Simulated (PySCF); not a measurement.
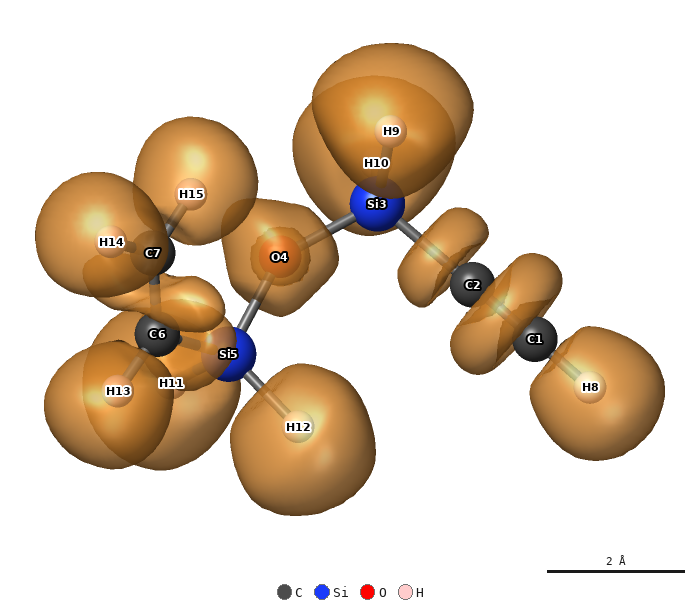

The picture shows: C4H8OSi2. Isosurface of the electron localisation function at 0.75 (orange), seen at a tilt. Core shells and regions of very low density are left out.

Geometry: PBE0-D3(BJ)/def2-SVP.

These are results of PBE0/pcSseg-1, SCF density, gas phase, non-relativistic (PySCF), not measurements.

```tsv
atom	x (Å)	y (Å)	z (Å)
C	-3.2967	1.3087	-0.7134
C	-2.6575	0.6623	0.0957
Si	-1.6696	-0.3089	1.3006
O	-0.2478	-0.7898	0.6147
Si	0.7373	-0.7468	-0.7250
C	2.4003	-0.0998	-0.1958
C	2.6683	0.2488	1.0674
H	-3.8669	1.8732	-1.4302
H	-1.3822	0.5448	2.4862
H	-2.4531	-1.5061	1.7098
H	0.8577	-2.1292	-1.2775
H	0.1330	0.1290	-1.7751
H	3.1937	0.0001	-0.9490
H	3.6485	0.6306	1.3735
H	1.9089	0.1630	1.8525
```

Question: Identify the bonds, lone pairs and shells in this picture.

Answer: At this value the surface marks out two regions between bonded C–C atoms (shared pairs), two regions between bonded C–Si atoms (shared pairs), eight regions around hydrogen nuclei and one region on O in which the atom's valence shell and bonds are merged.

Values along some short contacts:
C–C (1.22 Å): the ELF peaks at about 0.85 between the atoms (a short, multiple covalent bond). Si–O (1.65 Å): the ELF peaks at about 0.85 between the atoms (a shared but strongly polarised pair).

The PBE0/pcSseg-1 NMR shielding run behind this (15 atoms in its input) took 56 s on one thread of Arm Neoverse N1, with a peak memory of 0.82 GiB. The host was shared with other jobs.
